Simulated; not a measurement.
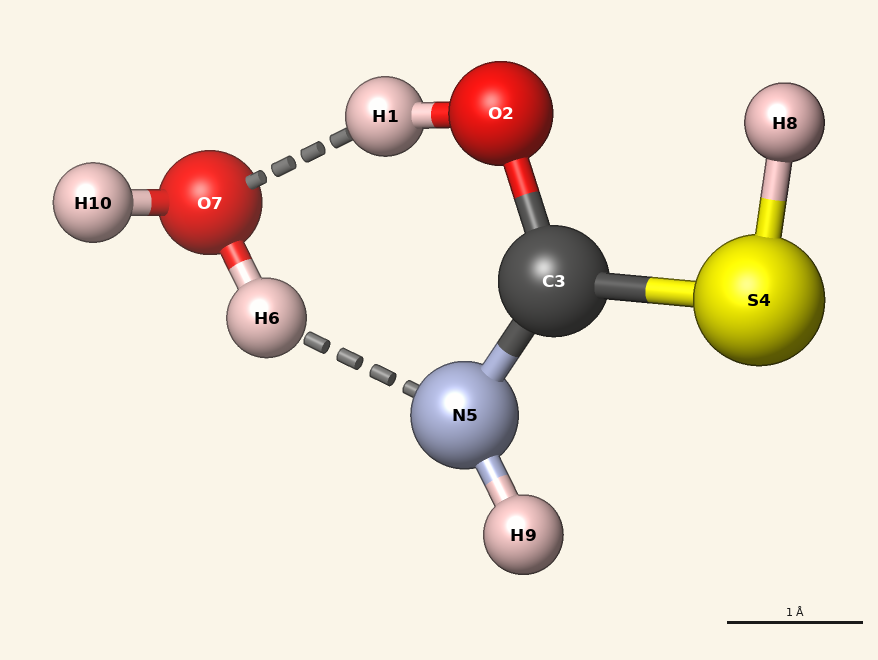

Broken lines mark hydrogen bonds. The computed structure is the end point of a PBE0-D4/def2-TZVP optimisation.

Tabulate the hydrogen bonds (donors O, N, F, S, Cl) with their geometry.

| D–H···A | D–H (Å) | H···A (Å) | angle (°) | kind |
| --- | --- | --- | --- | --- |
| O2–H1···O7 | 1.00 | 1.69 | 159 | intermolecular |
| O7–H6···N5 | 0.98 | 1.86 | 142 | intermolecular |

Time and hardware: the PBE0-D4/def2-TZVP run behind this (10 atoms in its input) took 37 s of wall time on 4 threads (processor not recorded). The program was a development build.
